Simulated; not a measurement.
# SiH2F2: molecular dynamics (part 3 of 4)

SiH2F2; RKS r2SCANh-D4/def2-SVP. It belongs to a series of runs on one base structure; here: dynamics from the start.

Geometry of the input (Å):
```
Si 0.0128  -0.0216  -0.0173
F  -0.0001  0.0003  1.5916
H  1.4146  0.0352  -0.4780
F  -0.7499  1.2994  -0.5299
H  -0.7373  -1.2072  -0.4783
```

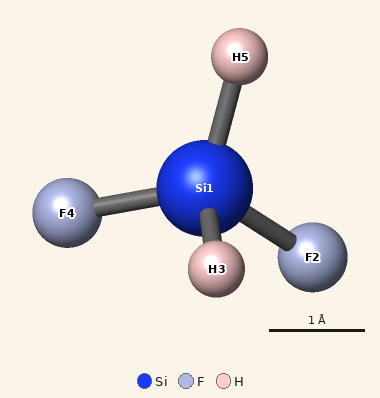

Fig. 1: The geometry at step 57 of the log (ball-and-stick view, seen at a tilt; atoms are numbered from 1 in the order of the input).

## Trajectory as extended XYZ, continued
```
5
Properties=species:S:1:pos:R:3:forces:R:3 step=18 time_fs=18.0 energy=-13336.62169 temperature=738.9
Si    0.0033   -0.0359   -0.0299    0.3848   0.3906   0.7096
F     0.0107    0.0044    1.6221   -0.3152  -0.2255  -1.4164
H     1.4455    0.1012   -0.4158   -0.4110  -0.1384  -0.0209
F    -0.7522    1.3170   -0.5388    0.1472  -0.7978   0.2382
H    -0.6634   -1.2861   -0.5962    0.1942   0.7712   0.4895
5
Properties=species:S:1:pos:R:3:forces:R:3 step=20 time_fs=20.0 energy=-13336.66652 temperature=856.8
Si    0.0017   -0.0233   -0.0256    0.6577  -0.5365   0.6643
F     0.0095    0.0007    1.6048   -0.3101  -0.0678  -0.6717
H     1.4548    0.0662   -0.3780   -0.4244  -0.0324  -0.1801
F    -0.7480    1.3041   -0.5339   -0.1287  -0.1316  -0.0550
H    -0.6845   -1.2878   -0.5199    0.2055   0.7683   0.2425
5
Properties=species:S:1:pos:R:3:forces:R:3 step=22 time_fs=22.0 energy=-13336.66924 temperature=865.8
Si    0.0010   -0.0114   -0.0204    0.9077  -1.1469   0.6237
F     0.0077   -0.0032    1.5860   -0.2722   0.1003   0.2611
H     1.4484    0.0300   -0.3471   -0.2005   0.0800  -0.3669
F    -0.7441    1.2910   -0.5291   -0.4390   0.6093  -0.3750
H    -0.6984   -1.2611   -0.4345    0.0040   0.3572  -0.1429
5
Properties=species:S:1:pos:R:3:forces:R:3 step=24 time_fs=24.0 energy=-13336.59516 temperature=680.1
Si    0.0015   -0.0011   -0.0143    1.1122  -1.4798   0.4105
F     0.0053   -0.0069    1.5678   -0.1923   0.2652   1.3300
H     1.4346   -0.0033   -0.3301    0.1206   0.1659  -0.5269
F    -0.7410    1.2790   -0.5250   -0.7272   1.3171  -0.6753
H    -0.7124   -1.2211   -0.3544   -0.3133  -0.2684  -0.5383
5
Properties=species:S:1:pos:R:3:forces:R:3 step=26 time_fs=26.0 energy=-13336.48830 temperature=410.9
Si    0.0036    0.0073   -0.0076    1.1676  -1.8630  -0.1332
F     0.0025   -0.0100    1.5522   -0.0745   0.4001   2.3916
H     1.4250   -0.0305   -0.3330    0.2968   0.2117  -0.5900
F    -0.7394    1.2696   -0.5223   -0.9288   1.8674  -0.8978
H    -0.7380   -1.1907   -0.2943   -0.4611  -0.6162  -0.7706
5
Properties=species:S:1:pos:R:3:forces:R:3 step=28 time_fs=28.0 energy=-13336.42902 temperature=259.3
Si    0.0072    0.0130   -0.0012    0.9656  -2.4872  -0.9707
F    -0.0004   -0.0124    1.5414    0.0593   0.4767   3.2356
H     1.4260   -0.0496   -0.3582    0.1777   0.2294  -0.5079
F    -0.7397    1.2640   -0.5214   -0.9885   2.1498  -0.9885
H    -0.7804   -1.1823   -0.2630   -0.2141  -0.3688  -0.7685
5
Properties=species:S:1:pos:R:3:forces:R:3 step=30 time_fs=30.0 energy=-13336.41753 temperature=230.5
Si    0.0122    0.0154    0.0040    0.5704  -2.9751  -1.8197
F    -0.0032   -0.0138    1.5372    0.1828   0.4886   3.6546
H     1.4334   -0.0601   -0.4026   -0.1240   0.2309  -0.3009
F    -0.7419    1.2627   -0.5225   -0.8791   2.1098  -0.9204
H    -0.8305   -1.1874   -0.2608    0.2499   0.1457  -0.6136
5
Properties=species:S:1:pos:R:3:forces:R:3 step=32 time_fs=32.0 energy=-13336.44209 temperature=296.3
Si    0.0179    0.0138    0.0066    0.0849  -2.9233  -2.3520
F    -0.0056   -0.0142    1.5402    0.2827   0.4538   3.5266
H     1.4362   -0.0618   -0.4586   -0.3622   0.2124  -0.0512
F    -0.7460    1.2657   -0.5254   -0.6194   1.7816  -0.7104
H    -0.8715   -1.1874   -0.2820    0.6141   0.4755  -0.4130
5
Properties=species:S:1:pos:R:3:forces:R:3 step=34 time_fs=34.0 energy=-13336.51395 temperature=483.1
Si    0.0238    0.0081    0.0061   -0.4337  -2.2811  -2.3758
F    -0.0075   -0.0137    1.5504    0.3589   0.3903   2.8694
H     1.4257   -0.0554   -0.5169   -0.3748   0.1697   0.1540
F    -0.7513    1.2723   -0.5298   -0.2693   1.2674  -0.4109
H    -0.8897   -1.1700   -0.3191    0.7189   0.4538  -0.2368
5
Properties=species:S:1:pos:R:3:forces:R:3 step=36 time_fs=36.0 energy=-13336.60169 temperature=710.8
Si    0.0292   -0.0006    0.0024   -0.8904  -1.1806  -1.8846
F    -0.0087   -0.0124    1.5664    0.4117   0.3016   1.8374
H     1.4014   -0.0425   -0.5697   -0.1410   0.1119   0.2642
F    -0.7571    1.2814   -0.5350    0.0957   0.6834  -0.0844
H    -0.8812   -1.1360   -0.3657    0.5241   0.0836  -0.1326
5
Properties=species:S:1:pos:R:3:forces:R:3 step=38 time_fs=38.0 energy=-13336.63507 temperature=802.3
Si    0.0333   -0.0110   -0.0039   -1.1795   0.1352  -1.0381
F    -0.0090   -0.0105    1.5862    0.4357   0.1878   0.6488
H     1.3719   -0.0252   -0.6128    0.2255   0.0584   0.2892
F    -0.7629    1.2920   -0.5404    0.4122   0.1166   0.2172
H    -0.8531   -1.0992   -0.4177    0.1061  -0.4980  -0.1170
5
Properties=species:S:1:pos:R:3:forces:R:3 step=39 time_fs=39.0 energy=-13336.62280 temperature=775.3
Si    0.0348   -0.0163   -0.0077   -1.2656   0.7403  -0.5830
F    -0.0089   -0.0094    1.5968    0.4347   0.1245   0.0618
H     1.3595   -0.0156   -0.6302    0.3896   0.0379   0.2919
F    -0.7654    1.2975   -0.5430    0.5410  -0.1466   0.3483
H    -0.8364   -1.0864   -0.4455   -0.0997  -0.7561  -0.1191
5
Properties=species:S:1:pos:R:3:forces:R:3 step=41 time_fs=41.0 energy=-13336.57606 temperature=663.0
Si    0.0364   -0.0259   -0.0158   -1.4140   1.5270   0.1267
F    -0.0079   -0.0070    1.6179    0.4066  -0.0016  -0.9964
H     1.3468    0.0046   -0.6568    0.5330   0.0076   0.3378
F    -0.7697    1.3081   -0.5476    0.7348  -0.6237   0.5602
H    -0.8070   -1.0841   -0.5044   -0.2604  -0.9094  -0.0282
5
Properties=species:S:1:pos:R:3:forces:R:3 step=43 time_fs=43.0 energy=-13336.53298 temperature=556.0
Si    0.0361   -0.0335   -0.0237   -1.5342   1.6541   0.4286
F    -0.0061   -0.0046    1.6370    0.3477  -0.1092  -1.8373
H     1.3537    0.0252   -0.6703    0.3735  -0.0221   0.4575
F    -0.7726    1.3175   -0.5511    0.8474  -1.0217   0.6979
H    -0.7865   -1.1152   -0.5642   -0.0343  -0.5012   0.2533
5
Properties=species:S:1:pos:R:3:forces:R:3 step=45 time_fs=45.0 energy=-13336.47796 temperature=419.4
Si    0.0337   -0.0389   -0.0311   -1.4700   1.4696   0.5386
F    -0.0035   -0.0024    1.6525    0.2645  -0.1879  -2.4426
H     1.3746    0.0450   -0.6663    0.0541  -0.0574   0.5754
F    -0.7737    1.3249   -0.5532    0.8842  -1.3165   0.7595
H    -0.7671   -1.1652   -0.6144    0.2671   0.0921   0.5692
5
Properties=species:S:1:pos:R:3:forces:R:3 step=47 time_fs=47.0 energy=-13336.42936 temperature=299.5
Si    0.0293   -0.0423   -0.0378   -1.1790   1.3246   0.7533
F    -0.0005   -0.0005    1.6631    0.1611  -0.2386  -2.8264
H     1.3978    0.0627   -0.6404   -0.2085  -0.0858   0.5926
F    -0.7730    1.3297   -0.5538    0.8495  -1.4888   0.7499
H    -0.7378   -1.2125   -0.6435    0.3769   0.4886   0.7305
5
Properties=species:S:1:pos:R:3:forces:R:3 step=49 time_fs=49.0 energy=-13336.43053 temperature=305.1
Si    0.0233   -0.0439   -0.0435   -0.7445   1.3444   1.1922
F     0.0029    0.0008    1.6681    0.0393  -0.2650  -3.0124
H     1.4136    0.0773   -0.5921   -0.2838  -0.0913   0.4713
F    -0.7707    1.3315   -0.5528    0.7469  -1.5321   0.6774
H    -0.6946   -1.2420   -0.6451    0.2422   0.5440   0.6715
5
Properties=species:S:1:pos:R:3:forces:R:3 step=51 time_fs=51.0 energy=-13336.47164 temperature=412.6
Si    0.0162   -0.0436   -0.0475   -0.2361   1.5400   1.8179
F     0.0065    0.0016    1.6669   -0.0988  -0.2682  -3.0083
H     1.4191    0.0885   -0.5256   -0.1555  -0.0670   0.2365
F    -0.7668    1.3301   -0.5505    0.5808  -1.4466   0.5493
H    -0.6422   -1.2517   -0.6215   -0.0903   0.2419   0.4045
5
Properties=species:S:1:pos:R:3:forces:R:3 step=53 time_fs=53.0 energy=-13336.50373 temperature=500.6
Si    0.0088   -0.0412   -0.0490    0.2940   1.7638   2.4398
F     0.0098    0.0019    1.6597   -0.2474  -0.2467  -2.8049
H     1.4190    0.0973   -0.4498    0.0753  -0.0248  -0.0445
F    -0.7617    1.3259   -0.5471    0.3581  -1.2329   0.3739
H    -0.5933   -1.2527   -0.5825   -0.4800  -0.2594   0.0357
5
Properties=species:S:1:pos:R:3:forces:R:3 step=55 time_fs=55.0 energy=-13336.52493 temperature=563.0
Si    0.0017   -0.0364   -0.0473    0.7677   1.5902   2.7278
F     0.0126    0.0017    1.6467   -0.3945  -0.2013  -2.3836
H     1.4214    0.1051   -0.3752    0.2153   0.0058  -0.2947
F    -0.7558    1.3191   -0.5428    0.0880  -0.8908   0.1624
H    -0.5619   -1.2631   -0.5416   -0.6765  -0.5038  -0.2119
5
Properties=species:S:1:pos:R:3:forces:R:3 step=57 time_fs=57.0 energy=-13336.55882 temperature=656.0
Si   -0.0044   -0.0294   -0.0418    1.1552   0.7330   2.4796
F     0.0147    0.0011    1.6288   -0.5224  -0.1402  -1.7218
H     1.4316    0.1131   -0.3113    0.1326   0.0009  -0.4747
F    -0.7497    1.3105   -0.5382   -0.2149  -0.4326  -0.0698
H    -0.5556   -1.2913   -0.5079   -0.5506  -0.1611  -0.2133
5
Properties=species:S:1:pos:R:3:forces:R:3 step=59 time_fs=59.0 energy=-13336.57089 temperature=695.2
Si   -0.0090   -0.0214   -0.0329    1.5004  -0.4373   1.7876
F     0.0157    0.0002    1.6073   -0.6111  -0.0757  -0.7971
H     1.4466    0.1211   -0.2651   -0.0985  -0.0326  -0.5879
F    -0.7441    1.3009   -0.5338   -0.5238   0.0940  -0.3010
H    -0.5699   -1.3252   -0.4820   -0.2669   0.4517  -0.1016
5
Properties=species:S:1:pos:R:3:forces:R:3 step=61 time_fs=61.0 energy=-13336.54575 temperature=640.6
Si   -0.0115   -0.0139   -0.0215    1.7685  -1.3603   0.7820
F     0.0155   -0.0009    1.5841   -0.6434  -0.0177   0.3986
H     1.4580    0.1279   -0.2409   -0.2921  -0.0709  -0.6429
F    -0.7394    1.2915   -0.5299   -0.7949   0.6014  -0.5006
H    -0.5948   -1.3426   -0.4599   -0.0381   0.8476  -0.0370
5
Properties=species:S:1:pos:R:3:forces:R:3 step=63 time_fs=63.0 energy=-13336.51457 temperature=568.7
Si   -0.0116   -0.0082   -0.0089    1.8689  -1.7542  -0.4744
F     0.0139   -0.0020    1.5616   -0.6087   0.0293   1.8206
H     1.4587    0.1321   -0.2412   -0.3231  -0.0986  -0.6404
F    -0.7364    1.2832   -0.5270   -0.9799   0.9972  -0.6343
H    -0.6217   -1.3285   -0.4393    0.0429   0.8264  -0.0715
5
Properties=species:S:1:pos:R:3:forces:R:3 step=65 time_fs=65.0 energy=-13336.48712 temperature=504.6
Si   -0.0091   -0.0048    0.0031    1.7817  -1.5671  -1.8255
F     0.0112   -0.0031    1.5427   -0.5079   0.0649   3.2822
H     1.4474    0.1325   -0.2660   -0.1818  -0.1148  -0.5808
F    -0.7353    1.2769   -0.5254   -1.0452   1.2272  -0.6754
H    -0.6475   -1.2837   -0.4216   -0.0467   0.3898  -0.2004
5
Properties=species:S:1:pos:R:3:forces:R:3 step=67 time_fs=67.0 energy=-13336.45179 temperature=421.6
Si   -0.0042   -0.0036    0.0126    1.5545  -0.9847  -2.9981
F     0.0074   -0.0040    1.5302   -0.3560   0.0877   4.4454
H     1.4292    0.1286   -0.3131    0.0370  -0.1272  -0.4642
F    -0.7363    1.2730   -0.5251   -0.9853   1.2924  -0.6180
H    -0.6756   -1.2241   -0.4116   -0.2502  -0.2682  -0.3651
5
Properties=species:S:1:pos:R:3:forces:R:3 step=69 time_fs=69.0 energy=-13336.44115 temperature=402.5
Si    0.0029   -0.0036    0.0181    1.1610  -0.4938  -3.7300
F     0.0028   -0.0048    1.5267   -0.1795   0.0946   4.9069
H     1.4121    0.1196   -0.3783    0.1775  -0.1449  -0.2837
F    -0.7393    1.2717   -0.5260   -0.8195   1.2257  -0.4809
H    -0.7133   -1.1737   -0.4152   -0.3395  -0.6817  -0.4123
5
Properties=species:S:1:pos:R:3:forces:R:3 step=71 time_fs=71.0 energy=-13336.49637 temperature=549.8
Si    0.0116   -0.0045    0.0186    0.5259  -0.4553  -3.8901
F    -0.0022   -0.0054    1.5330   -0.0032   0.0872   4.4509
H     1.4012    0.1051   -0.4547    0.1456  -0.1633  -0.0390
F    -0.7440    1.2728   -0.5280   -0.5782   1.0582  -0.2969
H    -0.7634   -1.1477   -0.4341   -0.0901  -0.5268  -0.2249
5
Properties=species:S:1:pos:R:3:forces:R:3 step=73 time_fs=73.0 energy=-13336.56876 temperature=744.7
Si    0.0211   -0.0059    0.0138   -0.2319  -0.6423  -3.4265
F    -0.0072   -0.0058    1.5483    0.1626   0.0741   3.2157
H     1.3956    0.0842   -0.5332    0.0046  -0.1621   0.2310
F    -0.7499    1.2762   -0.5305   -0.2935   0.8159  -0.1015
H    -0.8169   -1.1410   -0.4615    0.3581  -0.0855   0.0812
5
Properties=species:S:1:pos:R:3:forces:R:3 step=75 time_fs=75.0 energy=-13336.60265 temperature=846.0
Si    0.0304   -0.0083    0.0042   -0.9120  -0.6842  -2.4411
F    -0.0119   -0.0061    1.5703    0.3155   0.0623   1.6025
H     1.3902    0.0570   -0.6035   -0.0995  -0.1250   0.4528
F    -0.7564    1.2812   -0.5333    0.0041   0.5308   0.0765
H    -0.8573   -1.1380   -0.4862    0.6919   0.2162   0.3093
5
Properties=species:S:1:pos:R:3:forces:R:3 step=77 time_fs=77.0 energy=-13336.60049 temperature=855.4
Si    0.0385   -0.0116   -0.0088   -1.4140  -0.4500  -1.1627
F    -0.0160   -0.0062    1.5957    0.4488   0.0528   0.0067
H     1.3813    0.0248   -0.6573   -0.0698  -0.0536   0.5664
F    -0.7630    1.2873   -0.5360    0.2879   0.2353   0.2183
H    -0.8722   -1.1274   -0.4996    0.7471   0.2155   0.3714
5
Properties=species:S:1:pos:R:3:forces:R:3 step=79 time_fs=79.0 energy=-13336.56780 temperature=784.8
Si    0.0448   -0.0155   -0.0235   -1.6736   0.0565   0.1851
F    -0.0193   -0.0062    1.6214    0.5501   0.0449  -1.3204
H     1.3699   -0.0096   -0.6901    0.0946   0.0381   0.5584
F    -0.7691    1.2940   -0.5382    0.5363  -0.0492   0.3149
H    -0.8593   -1.1091   -0.4993    0.4925  -0.0903   0.2621
5
Properties=species:S:1:pos:R:3:forces:R:3 step=81 time_fs=81.0 energy=-13336.49348 temperature=606.7
Si    0.0488   -0.0193   -0.0381   -1.6672   0.7176   1.4299
F    -0.0215   -0.0062    1.6447    0.6081   0.0409  -2.3057
H     1.3622   -0.0429   -0.7019    0.3001   0.1345   0.4706
F    -0.7741    1.3007   -0.5399    0.7326  -0.3148   0.3655
H    -0.8278   -1.0946   -0.4892    0.0263  -0.5782   0.0397
5
Properties=species:S:1:pos:R:3:forces:R:3 step=83 time_fs=83.0 energy=-13336.40594 temperature=392.9
Si    0.0506   -0.0222   -0.0508   -1.5515   1.1578   2.3443
F    -0.0224   -0.0060    1.6635    0.6175   0.0443  -2.9678
H     1.3657   -0.0713   -0.6957    0.3923   0.2251   0.3813
F    -0.7777    1.3067   -0.5408    0.8652  -0.5554   0.3749
H    -0.7948   -1.1018   -0.4774   -0.3235  -0.8718  -0.1327
5
Properties=species:S:1:pos:R:3:forces:R:3 step=85 time_fs=85.0 energy=-13336.36391 temperature=289.8
Si    0.0502   -0.0236   -0.0605   -1.5295   0.9769   2.7860
F    -0.0221   -0.0058    1.6765    0.5811   0.0554  -3.3673
H     1.3838   -0.0914   -0.6747    0.2687   0.3037   0.3421
F    -0.7796    1.3117   -0.5409    0.9268  -0.7516   0.3509
H    -0.7728   -1.1411   -0.4700   -0.2471  -0.5845  -0.1116
5
Properties=species:S:1:pos:R:3:forces:R:3 step=87 time_fs=87.0 energy=-13336.35299 temperature=265.9
Si    0.0477   -0.0237   -0.0665   -1.4971   0.3492   2.9049
F    -0.0206   -0.0055    1.6827    0.5060   0.0693  -3.5538
H     1.4119   -0.1000   -0.6402   -0.0116   0.3604   0.3270
F    -0.7796    1.3152   -0.5404    0.9155  -0.8766   0.3018
H    -0.7595   -1.2022   -0.4666    0.0871   0.0977   0.0200
5
Properties=species:S:1:pos:R:3:forces:R:3 step=89 time_fs=89.0 energy=-13336.35144 temperature=269.0
Si    0.0431   -0.0234   -0.0685   -1.2765  -0.2145   2.9392
F    -0.0181   -0.0050    1.6818    0.3999   0.0792  -3.5499
H     1.4400   -0.0949   -0.5929   -0.2797   0.3813   0.2739
F    -0.7778    1.3170   -0.5392    0.8366  -0.9169   0.2358
H    -0.7429   -1.2605   -0.4625    0.3197   0.6708   0.1011
5
Properties=species:S:1:pos:R:3:forces:R:3 step=91 time_fs=91.0 energy=-13336.39382 temperature=385.4
Si    0.0368   -0.0232   -0.0665   -0.8821  -0.4236   2.9681
F    -0.0147   -0.0043    1.6736    0.2680   0.0806  -3.3498
H     1.4580   -0.0752   -0.5347   -0.3937   0.3595   0.1497
F    -0.7742    1.3169   -0.5375    0.6997  -0.8793   0.1598
H    -0.7145   -1.2945   -0.4548    0.3081   0.8628   0.0723
5
Properties=species:S:1:pos:R:3:forces:R:3 step=93 time_fs=93.0 energy=-13336.48918 temperature=639.7
Si    0.0291   -0.0237   -0.0603   -0.3852  -0.2027   2.9392
F    -0.0108   -0.0035    1.6586    0.1136   0.0704  -2.9178
H     1.4615   -0.0416   -0.4703   -0.3056   0.3000  -0.0338
F    -0.7692    1.3151   -0.5355    0.5153  -0.7789   0.0794
H    -0.6745   -1.2968   -0.4445    0.0619   0.6111  -0.0671
5
Properties=species:S:1:pos:R:3:forces:R:3 step=95 time_fs=95.0 energy=-13336.58269 temperature=895.8
Si    0.0209   -0.0244   -0.0501    0.1699   0.3668   2.7157
F    -0.0066   -0.0025    1.6374   -0.0588   0.0467  -2.1946
H     1.4536    0.0039   -0.4065   -0.0757   0.2146  -0.2337
F    -0.7630    1.3116   -0.5333    0.2927  -0.6271   0.0002
H    -0.6321   -1.2765   -0.4368   -0.3280  -0.0009  -0.2876
5
Properties=species:S:1:pos:R:3:forces:R:3 step=97 time_fs=97.0 energy=-13336.63084 temperature=1042.7
Si    0.0128   -0.0245   -0.0360    0.6816   0.8731   2.0327
F    -0.0024   -0.0014    1.6116   -0.2385   0.0072  -1.0991
H     1.4427    0.0582   -0.3510    0.1351   0.1071  -0.3949
F    -0.7562    1.3068   -0.5311    0.0423  -0.4301  -0.0737
H    -0.6015   -1.2559   -0.4401   -0.6205  -0.5573  -0.4649
```

Cost: the r2SCANh-D4/def2-SVP dynamics run behind this (5 atoms in its input) took 4.9 min of wall time on one thread of Arm Neoverse V1, with a peak memory of 0.11 GiB. Command: `dft run input.yaml --threads 1 --pin off --max-ram 2048MiB --backend cpu --events-out ev --progress --plain --runs-dir out`. The host was shared, so the time is rough. The program was a development build.
